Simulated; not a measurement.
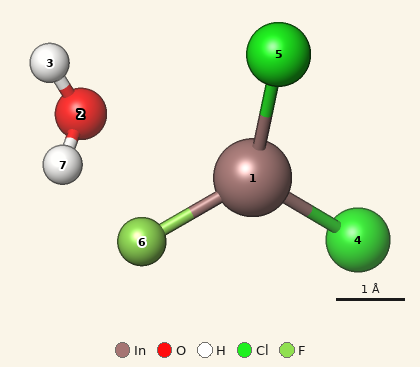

Fig. 1: The structure as given in the input (ball-and-stick view, seen at a tilt; atoms are numbered from 1 in the order of the input). Sticks mark near contacts.

## InH₂Cl₂OF: geometry relaxation (part 1 of 2)

InH₂Cl₂OF, computed with RKS PBE0-D4/def2-mTZVP.

It belongs to a series of runs on one base structure; here: end point B relaxed. Figures and captions count atoms from 1; the log counts them from 0 in places.

Input file
```yaml
crystal:
  periodic: [false, false, false]
  atoms:
    - { symbol: In, position_ang: [0.164308, 0.527169, -0.589739] }
    - { symbol: O, position_ang: [0.019462, 0.0308, 2.543006] }
    - { symbol: H, position_ang: [-0.866245, -0.086804, 2.904663] }
    - { symbol: Cl, position_ang: [2.121037, -0.310983, -1.464077] }
    - { symbol: Cl, position_ang: [-1.939358, -0.145649, -1.2493] }
    - { symbol: F, position_ang: [0.263671, 2.062071, 0.568272] }
    - { symbol: H, position_ang: [0.102425, 1.001595, 2.398375] }
basis:
  gaussian: { orbitals: def2-mTZVP }
hamiltonian:
  xc: pbe0
  dispersion: d4
relax:
  f_tol: 0.03
  max_steps: 50
output:
  orbitals: {}
```

Command:
```bash
dft run input.yaml --threads 4 --pin off --max-ram 5120MiB --backend cpu --events-out ev --progress --plain --runs-dir out
```

Log
```
The last accepted step is kept in [file] (removed where the run ends without a failure and the disk answers)
Engine: dft, aarch64-unknown-linux-gnu
Functional definition: PBE0
  parameter a = 0.25
  parameter kappa = 0.804
  parameter beta = 0.06672455060314922
  exchange = (1 - a)*pbe_x(kappa = kappa, mu = beta*pi^2/3) + a*exact_x
  correlation = pbe_c(beta = beta)
1343 factors; integrals over basis functions are off by at most 5.7e-4 eV
mean field evaluation 1: about -35001.8847 eV, gradient 6.5e1 eV
mean field evaluation 2: about -34986.1174 eV, gradient 1.2e2 eV
mean field evaluation 4: about -35008.7720 eV, gradient 6.4e0 eV
mean field evaluation 8: about -35008.8857 eV, gradient 4.4e-1 eV
mean field evaluation 16: about -35008.8860 eV, gradient 4.8e-5 eV
mean field -35008.88600790 eV, -1286.5528309149 hartree, gradient 6.4e-6 eV, S^2 0.000000; 0 other end points of the search recorded, 0 dependent functions left out
the calculation of the forces begins
reference -35008.88605014 eV, -1286.5528324673 hartree; 37, 37 occupied and 92, 92 virtual orbitals, 1343 factors
relax step   1: F+E_penalty+E_count = -35009.02359885 eV  Δ(F+E_penalty+E_count) = +0.000e0 eV  max|allowed force component| = 8.022e-1 eV/Å  Δτ_max = 0.0000 Å  (29 SCF iters, accepted)
these checks for a lower state are left out or cut short: starts, cluster_reference, orbital_swaps, neighbouring_geometries, increment
1343 factors; integrals over basis functions are off by at most 5.4e-4 eV
mean field -35009.00410645 eV, -1286.5571709567 hartree, gradient 1.9e-5 eV, S^2 0.000000; 0 other end points of the search recorded, 0 dependent functions left out
the calculation of the forces begins
reference -35009.00414933 eV, -1286.5571725326 hartree; 37, 37 occupied and 92, 92 virtual orbitals, 1343 factors
relax step   2: F+E_penalty+E_count = -35009.14381511 eV  Δ(F+E_penalty+E_count) = -1.202e-1 eV  max|allowed force component| = 1.200e0 eV/Å  Δτ_max = 0.1972 Å  (31 SCF iters, accepted)
these checks for a lower state are left out or cut short: starts, cluster_reference, orbital_swaps, neighbouring_geometries, increment
1343 factors; integrals over basis functions are off by at most 5.8e-4 eV
mean field evaluation 32: about -35009.2329 eV, gradient 7.9e-6 eV
mean field -35009.23287383 eV, -1286.5655780030 hartree, gradient 7.9e-6 eV, S^2 0.000000; 0 other end points of the search recorded, 0 dependent functions left out
the calculation of the forces begins
reference -35009.23291713 eV, -1286.5655795940 hartree; 37, 37 occupied and 92, 92 virtual orbitals, 1343 factors
relax step   3: F+E_penalty+E_count = -35009.37455243 eV  Δ(F+E_penalty+E_count) = -2.307e-1 eV  max|allowed force component| = 1.354e0 eV/Å  Δτ_max = 0.1908 Å  (31 SCF iters, accepted)
these checks for a lower state are left out or cut short: starts, cluster_reference, orbital_swaps, neighbouring_geometries, increment
1343 factors; integrals over basis functions are off by at most 6.2e-4 eV
mean field -35009.36826207 eV, -1286.5705534291 hartree, gradient 1.4e-5 eV, S^2 0.000000; 0 other end points of the search recorded, 0 dependent functions left out
the calculation of the forces begins
reference -35009.36830603 eV, -1286.5705550446 hartree; 37, 37 occupied and 92, 92 virtual orbitals, 1343 factors
relax step   4: F+E_penalty+E_count = -35009.51394766 eV  Δ(F+E_penalty+E_count) = -1.394e-1 eV  max|allowed force component| = 8.675e-1 eV/Å  Δτ_max = 0.1953 Å  (31 SCF iters, accepted)
these checks for a lower state are left out or cut short: starts, cluster_reference, orbital_swaps, neighbouring_geometries, increment
1343 factors; integrals over basis functions are off by at most 6.1e-4 eV
mean field -35009.40047356 eV, -1286.5717371793 hartree, gradient 1.3e-5 eV, S^2 0.000000; 0 other end points of the search recorded, 0 dependent functions left out
the calculation of the forces begins
reference -35009.40051756 eV, -1286.5717387964 hartree; 37, 37 occupied and 92, 92 virtual orbitals, 1343 factors
relax step   5: F+E_penalty+E_count = -35009.54704759 eV  Δ(F+E_penalty+E_count) = -3.310e-2 eV  max|allowed force component| = 8.347e-1 eV/Å  Δτ_max = 0.1589 Å  (30 SCF iters, accepted)
these checks for a lower state are left out or cut short: starts, cluster_reference, orbital_swaps, neighbouring_geometries, increment
1343 factors; integrals over basis functions are off by at most 6.2e-4 eV
mean field -35009.41740362 eV, -1286.5723593476 hartree, gradient 2.1e-5 eV, S^2 0.000000; 0 other end points of the search recorded, 0 dependent functions left out
the calculation of the forces begins
reference -35009.41744755 eV, -1286.5723609619 hartree; 37, 37 occupied and 92, 92 virtual orbitals, 1343 factors
relax step   6: F+E_penalty+E_count = -35009.56467844 eV  Δ(F+E_penalty+E_count) = -1.763e-2 eV  max|allowed force component| = 4.219e-1 eV/Å  Δτ_max = 0.0583 Å  (31 SCF iters, accepted)
these checks for a lower state are left out or cut short: starts, cluster_reference, orbital_swaps, neighbouring_geometries, increment
1343 factors; integrals over basis functions are off by at most 6.2e-4 eV
mean field -35009.42369226 eV, -1286.5725904508 hartree, gradient 2.1e-5 eV, S^2 0.000000; 0 other end points of the search recorded, 0 dependent functions left out
the calculation of the forces begins
reference -35009.42373617 eV, -1286.5725920644 hartree; 37, 37 occupied and 92, 92 virtual orbitals, 1343 factors
relax step   7: F+E_penalty+E_count = -35009.57136399 eV  Δ(F+E_penalty+E_count) = -6.686e-3 eV  max|allowed force component| = 6.018e-2 eV/Å  Δτ_max = 0.0395 Å  (31 SCF iters, accepted)
these checks for a lower state are left out or cut short: starts, cluster_reference, orbital_swaps, neighbouring_geometries, increment
1343 factors; integrals over basis functions are off by at most 6.4e-4 eV
mean field evaluation 64: about -35009.4253 eV, gradient 1.2e-4 eV
mean field -35009.42529130 eV, -1286.5726492143 hartree, gradient 2.1e-5 eV, S^2 0.000000; 0 other end points of the search recorded, 0 dependent functions left out
the calculation of the forces begins
reference -35009.42533520 eV, -1286.5726508276 hartree; 37, 37 occupied and 92, 92 virtual orbitals, 1343 factors
relax step   8: F+E_penalty+E_count = -35009.57295372 eV  Δ(F+E_penalty+E_count) = -1.590e-3 eV  max|allowed force component| = 6.150e-2 eV/Å  Δτ_max = 0.0261 Å  (31 SCF iters, accepted)
these checks for a lower state are left out or cut short: starts, cluster_reference, orbital_swaps, neighbouring_geometries, increment
1343 factors; integrals over basis functions are off by at most 6.7e-4 eV
mean field -35009.42582422 eV, -1286.5726687990 hartree, gradient 2.1e-5 eV, S^2 0.000000; 0 other end points of the search recorded, 0 dependent functions left out
the calculation of the forces begins
reference -35009.42586820 eV, -1286.5726704150 hartree; 37, 37 occupied and 92, 92 virtual orbitals, 1343 factors
relax step   9: F+E_penalty+E_count = -35009.57374283 eV  Δ(F+E_penalty+E_count) = -7.891e-4 eV  max|allowed force component| = 6.200e-2 eV/Å  Δτ_max = 0.0372 Å  (31 SCF iters, accepted)
these checks for a lower state are left out or cut short: starts, cluster_reference, orbital_swaps, neighbouring_geometries, increment
1343 factors; integrals over basis functions are off by at most 6.8e-4 eV
mean field -35009.42591705 eV, -1286.5726722106 hartree, gradient 2.1e-5 eV, S^2 0.000000; 0 other end points of the search recorded, 0 dependent functions left out
the calculation of the forces begins
reference -35009.42596101 eV, -1286.5726738261 hartree; 37, 37 occupied and 92, 92 virtual orbitals, 1343 factors
relax step  10: F+E_penalty+E_count = -35009.57390076 eV  Δ(F+E_penalty+E_count) = -1.579e-4 eV  max|allowed force component| = 3.763e-2 eV/Å  Δτ_max = 0.0126 Å  (32 SCF iters, accepted)
these checks for a lower state are left out or cut short: starts, cluster_reference, orbital_swaps, neighbouring_geometries, increment
1343 factors; integrals over basis functions are off by at most 6.7e-4 eV
mean field -35009.42589723 eV, -1286.5726714821 hartree, gradient 2.1e-5 eV, S^2 0.000000; 0 other end points of the search recorded, 0 dependent functions left out
the calculation of the forces begins
reference -35009.42594116 eV, -1286.5726730965 hartree; 37, 37 occupied and 92, 92 virtual orbitals, 1343 factors
relax step  11: F+E_penalty+E_count = -35009.57390292 eV  Δ(F+E_penalty+E_count) = -2.163e-6 eV  max|allowed force component| = 1.665e-2 eV/Å  Δτ_max = 0.0172 Å  (31 SCF iters, accepted)
1343 factors; integrals over basis functions are off by at most 6.7e-4 eV
mean field evaluation 96: about -35009.3805 eV, gradient 3.0e-1 eV
```

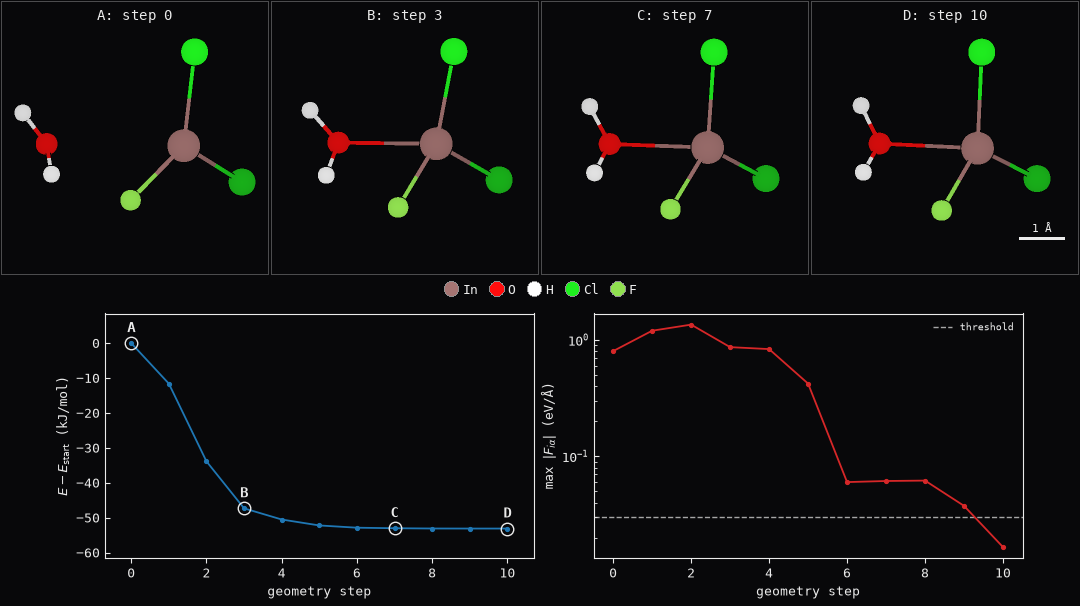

Fig. 2: Frames of the relaxation (ball-and-stick view, seen at a tilt) above the curves, on which the letters mark them (the first geometry is step 0 here and step 1 in the log).

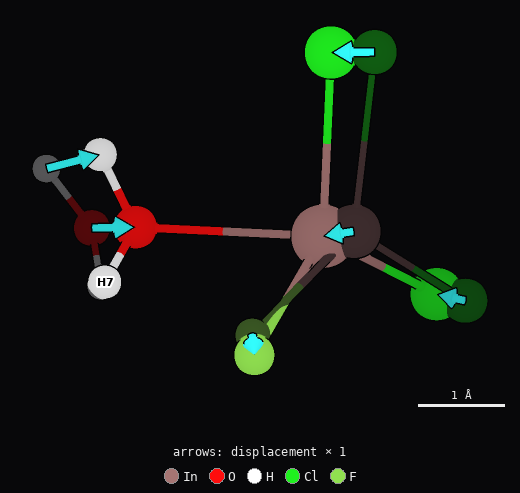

Fig. 3: Start (faint) and end (solid) with the displacements as teal arrows, at true length (ball-and-stick view, seen at a tilt). The two geometries are laid on each other by the best rigid fit. The largest move after the best rigid fit is that of H3, 0.66 Å. Largest moves by element: H 0.66 Å, O 0.52 Å, Cl 0.52 Å, In 0.37 Å, F 0.30 Å. Among the contacts that change: In1–O2 3.175 → 2.289 Å, In1–F6 1.925 → 1.974 Å, In1–Cl5 2.305 → 2.328 Å, O2–H7 0.985 → 0.972 Å. New bonds form: In1–O2 (3.18 → 2.29 Å). The energy falls by 53.1 kJ/mol in 10 geometry steps. The largest force component goes from 0.8 to 0.017 eV/Å. (Atoms are counted from 1 in the order of the input.)

Time and hardware: the PBE0-D4/def2-mTZVP relaxation behind this (7 atoms in its input) needed 32 s (wall time) on 4 threads of Arm Neoverse V1, with a peak memory of 0.35 GiB. The host was shared, and the program was a development build.
